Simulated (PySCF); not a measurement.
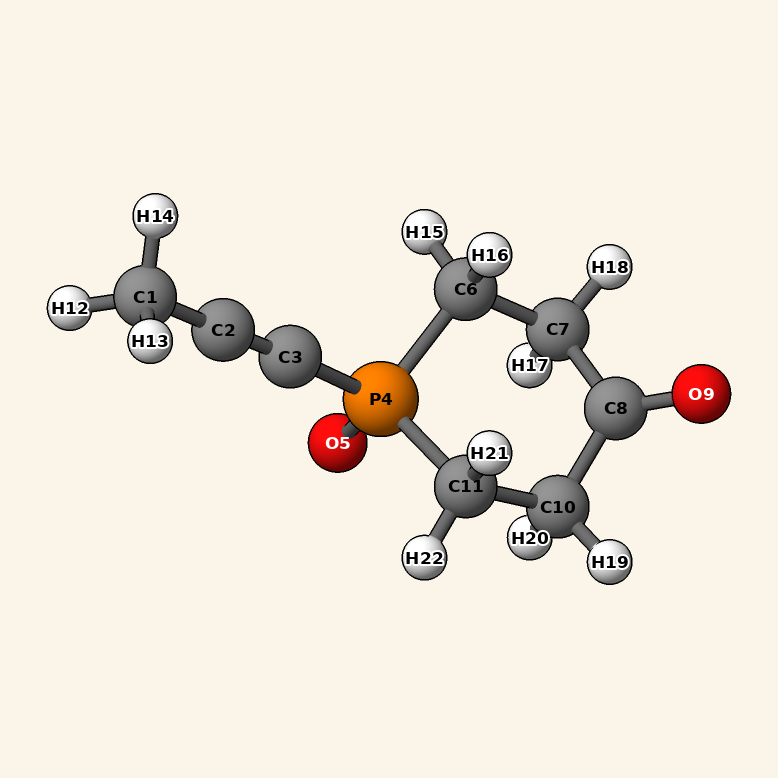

Computed geometry: GFN2-xTB optimisation. No frequency run is at hand to confirm it as a minimum. Properties computed with GIAO PBE0/pcSseg-1 NMR shielding, non-relativistic, gas phase (PySCF 2.14.0). Principal shieldings σ11 ≤ σ22 ≤ σ33, span Ω = σ33 − σ11, skew κ = 3(σiso − σ22)/Ω.

Question. Which O atom has the most anisotropic shielding?

Answer. O9, with a span of 1259 ppm.

Give the shielding tensors of the O atoms.

```tsv
atom	σ11	σ22	σ33	σiso	Ω	κ
O5	148.6	290.9	302.7	247.4	154.1	−0.85
O9	−951.9	−422.9	307.4	−355.8	1259.3	0.16
```

Shieldings and span in ppm.

The geometry is semi-empirical. Around P such bond lengths and angles can be off by a tenth of an ångström or more and by several degrees, and values that hang on the shape move with them.

Run time: the PBE0/pcSseg-1 NMR shielding run behind this (22 atoms in its input) needed 3 min on one thread (processor not recorded).
